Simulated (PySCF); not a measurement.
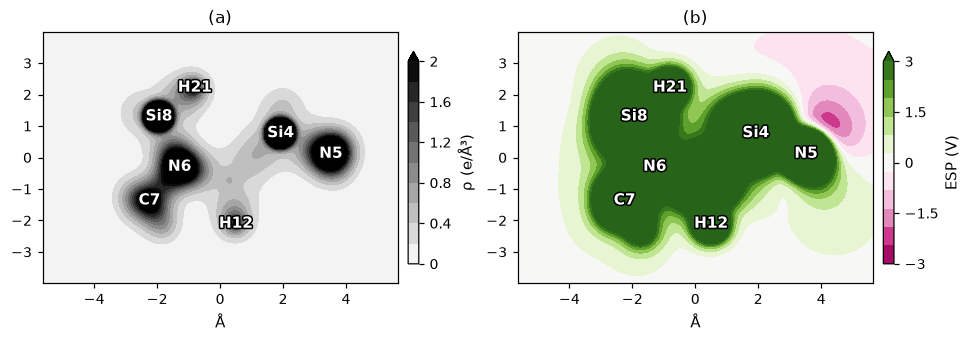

C₃H₁₄N₂Si₃. (a) electron density; (b) electrostatic potential on the plane of atoms N6, Si8 and H21.

Geometry: GFN2-xTB.

Level of theory: PBE0/pcSseg-1, SCF density, gas phase, non-relativistic (PySCF).

```yaml
atoms:
  - { symbol: C, position_ang: [-1.7276, -2.2796, -0.1509] }
  - { symbol: C, position_ang: [-0.7645, -1.6266, -0.7829] }
  - { symbol: Si, position_ang: [-0.3251, 0.1987, -0.4965] }
  - { symbol: Si, position_ang: [-1.2526, 1.0678, 1.4298] }
  - { symbol: N, position_ang: [-2.9246, 1.4903, 1.2668] }
  - { symbol: N, position_ang: [1.4167, 0.3865, -0.5224] }
  - { symbol: C, position_ang: [2.0554, 0.4083, -1.8215] }
  - { symbol: Si, position_ang: [2.4697, 0.0695, 0.8146] }
  - { symbol: H, position_ang: [-1.9432, -3.3240, -0.3237] }
  - { symbol: H, position_ang: [-2.3549, -1.7900, 0.5783] }
  - { symbol: H, position_ang: [-0.1640, -2.1811, -1.4980] }
  - { symbol: H, position_ang: [-0.7531, 0.8904, -1.7410] }
  - { symbol: H, position_ang: [-1.2825, 0.1149, 2.5481] }
  - { symbol: H, position_ang: [-0.6549, 2.3229, 1.9000] }
  - { symbol: H, position_ang: [-3.5955, 0.7526, 1.1254] }
  - { symbol: H, position_ang: [-3.1660, 2.2695, 0.6760] }
  - { symbol: H, position_ang: [3.0263, 0.8998, -1.7582] }
  - { symbol: H, position_ang: [2.2150, -0.6007, -2.2130] }
  - { symbol: H, position_ang: [1.4392, 0.9534, -2.5353] }
  - { symbol: H, position_ang: [3.0505, -1.2810, 0.7513] }
  - { symbol: H, position_ang: [1.6626, 0.2326, 2.0186] }
  - { symbol: H, position_ang: [3.5623, 1.0450, 0.7335] }
```

> Describe what can be read from this map.

The section cuts through Si, N, C and H sites. C–N (1.45 Å): ρ at the midpoint is about 1.9 e/Å³. Si–N (1.73 Å): ρ is about 1.1 e/Å³ halfway. Outside the dense part of the molecule the potential is most negative (−2.1 V) near N5.

Cost: the PBE0/pcSseg-1 NMR shielding run behind this (22 atoms in its input) needed 1.9 min on one thread of Arm Neoverse N1, with a peak memory of 1.1 GiB. The host was shared with other jobs.
